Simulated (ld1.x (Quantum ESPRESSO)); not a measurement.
**Pseudopotential generation for Hg: PAW, PBE**

Aim: build the potential from the settings below, then test how well it stands in for the atom: other configurations, scattering, ghost states and the plane-wave cutoff that it needs.

The numbers are computed with ld1.x (Quantum ESPRESSO) 7.5 (PBE, scalar-relativistic, spin-unpolarised reference atom).

## 1. The design

The settings as typed:

```json
{"element": "mercury (Hg, Z = 80)", "type": "PAW", "frozen core": "[Kr] 4d10 4f14", "valence charge": "20", "reference configuration": "5s2 5p6 5d10 6s1 6p1", "partial waves": "5s (bound): rcut 1.15, rcutus 1.25 bohr; 6s (bound): rcut 1.15, rcutus 1.25 bohr; 5p (bound): rcut 1.35, rcutus 1.65 bohr; 6p (bound): rcut 1.35, rcutus 1.65 bohr; 5d (bound): rcut 2.10, rcutus 2.35 bohr; 5d channel at 2.95 Ry: rcut 2.10, rcutus 2.35 bohr", "local potential": "all-electron potential smoothed inside 0.95 bohr (lloc = -2)", "core correction": "not asked for", "augmentation charge": "BESSEL, radius 1.15 bohr"}
```

The nodes and maxima of the atom's own shells, from an earlier all-electron run, set the scale for the radii.

All-electron outer shells of the reference configuration (PBE, scalar-relativistic, ld1.x):

| shell | level (eV) | outermost node (bohr) | outermost maximum (bohr) |
| --- | --- | --- | --- |
| 4d | -350.98 | 0.20 | 0.40 |
| 5s | -120.44 | 0.47 | 0.82 |
| 4f | -98.13 | – | 0.37 |
| 5p | -68.79 | 0.51 | 0.93 |
| 5d | -12.03 | 0.55 | 1.17 |
| 6s | -8.39 | 1.08 | 2.18 |
| 6p | -2.08 | 1.27 | 3.14 |

## 2. Generating the potential

Contents of Hg.in:

```
 &input
   title='Hg', zed=80., rel=1, dft='PBE', iswitch=3,
   config='[Xe] 4f14 5d10 6s1 6p1',
   nld=3, rlderiv=2.55, eminld=-11.0, emaxld=5.0, deld=0.04
 /
 &inputp
   pseudotype=3, lpaw=.true., tm=.true., lloc=-2, rcloc=0.95,
   nlcc=.false.,
   which_augfun='BESSEL', rmatch_augfun=1.15,
   file_pseudopw='Hg.UPF', file_wfcaegen='ae.wfc', file_wfcncgen='nc.wfc', file_beta='beta', file_chi='chi', file_wfcusgen='us.wfc'
 /
6
5S  1  0   2.00   0.00  1.15  1.25  0.0
6S  2  0   1.00   0.00  1.15  1.25  0.0
5P  2  1   6.00   0.00  1.35  1.65  0.0
6P  3  1   1.00   0.00  1.35  1.65  0.0
5D  3  2  10.00   0.00  2.10  2.35  0.0
5D  3  2   0.00   2.95  2.10  2.35  0.0
 &test
   configts(1)='5s2 5p6 5d10 6s1 6p1'
 /
```

Command:

```
$ ld1.x < Hg.in > Hg.out
```

What the program wrote to Hg.out (without the banner and most projector matrices):

```text
     Program LD1 v.7.5
     --------------------------- All-electron run ----------------------------

     Hg
     scalar relativistic calculation

     atomic number is 80.00
     dft =PBE   lsd =0 sic =0 latt =0  beta=0.20 tr2=1.0E-14
     Exchange-correlation= PBE
                           (   1   4   3   4   0   0   0)
     mesh =1279 r(mesh) =  98.78773 a.u. xmin = -7.00 dx = 0.01250
     1 Ry =  13.60569312 eV, c = 137.03599908

     n l     nl                  e(Ry)          e(Ha)          e(eV)
     1 0     1S 1( 2.00)     -6114.3849     -3057.1925    -83190.4446
     2 0     2S 1( 2.00)     -1083.7785      -541.8893    -14745.5580
     2 1     2P 1( 6.00)      -934.4058      -467.2029    -12713.2383
     3 0     3S 1( 2.00)      -257.3086      -128.6543     -3500.8615
     3 1     3P 1( 6.00)      -214.1620      -107.0810     -2913.8220
     4 0     4S 1( 2.00)       -56.7038       -28.3519      -771.4943
     4 1     4P 1( 6.00)       -42.5616       -21.2808      -579.0797
     3 2     3D 1(10.00)      -168.8222       -84.4111     -2296.9428
     5 0     5S 1( 2.00)        -8.8524        -4.4262      -120.4431
     5 1     5P 1( 6.00)        -5.0562        -2.5281       -68.7932
     4 2     4D 1(10.00)       -25.7967       -12.8983      -350.9813
     4 3     4F 1(14.00)        -7.2121        -3.6061       -98.1258
     5 2     5D 1(10.00)        -0.8844        -0.4422       -12.0326
     6 0     6S 1( 1.00)        -0.6167        -0.3084        -8.3912
     6 1     6P 1( 1.00)        -0.1527        -0.0764        -2.0777

     final scf error:  7.9E-15 reached in  32 iterations

     Etot =  -39244.988876 Ry,  -19622.494438 Ha, -533955.275260 eV

     Ekin =   44068.802474 Ry,   22034.401237 Ha,  599586.602766 eV
     Encl =  -97771.064832 Ry,  -48885.532416 Ha,-1330243.104412 eV
     Eh   =   15197.720961 Ry,    7598.860480 Ha,  206775.527560 eV
     Exc  =    -740.447479 Ry,    -370.223740 Ha,  -10074.301173 eV

     normalization and overlap integrals

     s(1S/1S) =  1.000000  <r> =   0.0166  <r2> =    0.0004  r(max) =   0.0102
     s(2S/2S) =  1.000000  <r> =   0.0699  <r2> =    0.0058  r(max) =   0.0589
     s(2P/2P) =  1.000000  <r> =   0.0633  <r2> =    0.0049  r(max) =   0.0488
     s(3S/3S) =  1.000000  <r> =   0.1806  <r2> =    0.0373  r(max) =   0.1662
     s(3P/3P) =  1.000000  <r> =   0.1821  <r2> =    0.0385  r(max) =   0.1662
     s(4S/4S) =  1.000000  <r> =   0.3992  <r2> =    0.1798  r(max) =   0.3746
     s(4P/4P) =  1.000000  <r> =   0.4254  <r2> =    0.2057  r(max) =   0.3938
     s(3D/3D) =  1.000000  <r> =   0.1650  <r2> =    0.0319  r(max) =   0.1361
     s(5S/5S) =  1.000000  <r> =   0.9016  <r2> =    0.9117  r(max) =   0.8232
     s(5P/5P) =  1.000000  <r> =   1.0395  <r2> =    1.2218  r(max) =   0.9328
     s(4D/4D) =  1.000000  <r> =   0.4489  <r2> =    0.2327  r(max) =   0.4037
     s(4F/4F) =  1.000000  <r> =   0.4825  <r2> =    0.2810  r(max) =   0.3653
     s(5D/5D) =  1.000000  <r> =   1.4821  <r2> =    2.6110  r(max) =   1.1682
     s(6S/6S) =  1.000000  <r> =   2.6192  <r2> =    7.8649  r(max) =   2.1825
     s(6P/6P) =  1.000000  <r> =   4.1733  <r2> =   20.7558  r(max) =   3.1361

     ------------------------ End of All-electron run ------------------------

     --------------------- Generating PAW atomic setup --------------------

      Generating local potential from pseudized AE potential:
      Matching radius rcloc =   0.9500
      Enforcing V''(0)=0 (lloc=-2)

      Local pseudo, rcloc= 0.945 Estimated cut-off energy=    34.94 Ry

      Computing core charge for PAW:

       r > 0.72 : true rho core
       r < 0.72 : rho core = a sin(br)/r    a=  57.63  b=   3.74

      Integrated core pseudo-charge :  14.53
      Wfc-us  5S rcutus= 1.244  Estimated cut-off energy=    34.48 Ry
      Wfc-us  6S rcutus= 1.244  Estimated cut-off energy=    64.76 Ry
      Wfc-us  5P rcutus= 1.637  Estimated cut-off energy=    32.12 Ry
      Wfc-us  6P rcutus= 1.637  Estimated cut-off energy=    59.04 Ry
      Wfc-us  5D rcutus= 2.323  Estimated cut-off energy=    22.17 Ry
      Wfc-us  5D rcutus= 2.323  Estimated cut-off energy=    20.18 Ry

     Required augmentation: BESSEL   radius:    1.150000
     Suggested rho cutoff for augmentation:  74.59 Ry

     Estimated PAW energy =-1010.870742 Ryd

     The PAW screened D coefficients
    31.07993     9.67400     0.00000     0.00000     0.00000     0.00000
     9.67400     3.09252     0.00000     0.00000     0.00000     0.00000
     0.00000     0.00000     3.99565     2.88422     0.00000     0.00000
     0.00000     0.00000     2.88422     1.23044     0.00000     0.00000
     0.00000     0.00000     0.00000     0.00000    -0.42890     0.01344
     0.00000     0.00000     0.00000     0.00000     0.01344     0.49820

     The PAW descreened D coefficients (US)
     8.36354     2.43620     0.00000     0.00000     0.00000     0.00000
     2.43620     0.75144     0.00000     0.00000     0.00000     0.00000
     0.00000     0.00000     6.95001    -0.84667     0.00000     0.00000
     0.00000     0.00000    -0.84667    -1.19950     0.00000     0.00000
     0.00000     0.00000     0.00000     0.00000    15.13816     9.44336
     0.00000     0.00000     0.00000     0.00000     9.44336     3.84716

     ------------------- End of pseudopotential generation -------------------

     [... the all-electron block is printed once more ...]


     Computing logarithmic derivative in   2.55166
     Computing logarithmic derivative in   2.55166
     Computing the partial wave expansion
     R is outside the sphere for l=    0 j= 0.00
     R is outside the sphere for l=    0 j= 0.00
     R is outside the sphere for l=    1 j= 0.00
     R is outside the sphere for l=    1 j= 0.00
     R is outside the sphere for l=    2 j= 0.00
     R is outside the sphere for l=    2 j= 0.00

     ---------------------- Testing the pseudopotential ----------------------

     Hg
     scalar relativistic calculation

     atomic number is 80.00   valence charge is 20.00
     dft = SLA  PW   PBX  PBC   lsd =0 sic =0 latt =0  beta=0.20 tr2=1.0E-14
     mesh =1279 r(mesh) =  98.78773 xmin = -7.00 dx = 0.01250

     n l     nl             e AE (Ry)        e PS (Ry)    De AE-PS (Ry)
     1 0     5S   1( 2.00)       -8.85241       -8.85232       -0.00009
     2 1     5P   1( 6.00)       -5.05620       -5.05614       -0.00007
     3 2     5D   1(10.00)       -0.88438       -0.88434       -0.00004
     2 0     6S   1( 1.00)       -0.61674       -0.61672       -0.00003
     3 1     6P   1( 1.00)       -0.15271       -0.15271       -0.00000

     eps = 2.8E-15  iter =  8

     Etot =  -39244.988876 Ry,  -19622.494438 Ha, -533955.275260 eV
     Etotps = -1010.870672 Ry,    -505.435336 Ha,  -13753.596147 eV

     Ekin =     512.077769 Ry,     256.038885 Ha,    6967.172985 eV
     Encl =   -1042.126441 Ry,    -521.063221 Ha,  -14178.852557 eV
     Ehrt =     259.625920 Ry,     129.812960 Ha,    3532.390588 eV
     Ecxc =    -740.447919 Ry,    -370.223960 Ha,  -10074.307163 eV

     ---------------------- End of pseudopotential test ----------------------
```

It took 3.4 s on 1 thread of Intel Xeon 6975P-C, shared host. (Generation and the later configuration tests together.)

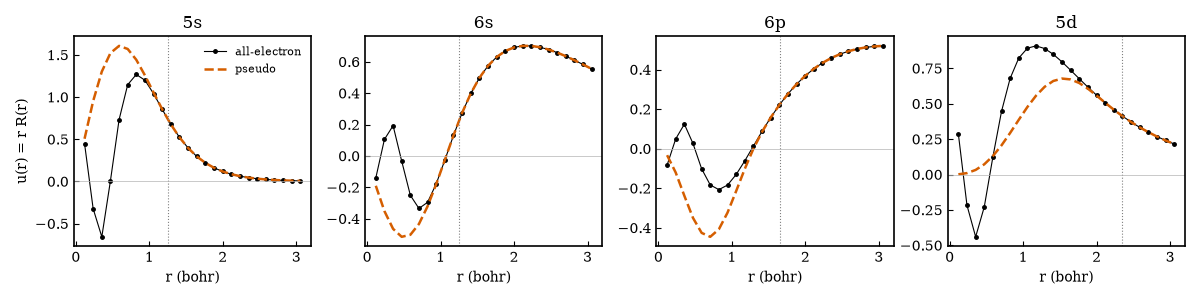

All-electron and pseudo partial waves (5s, 6s, 6p, 5d), with the matching radii dotted. The curves join 26 sampled radii, too few to resolve the innermost nodes.

[end of part 1 of 2]
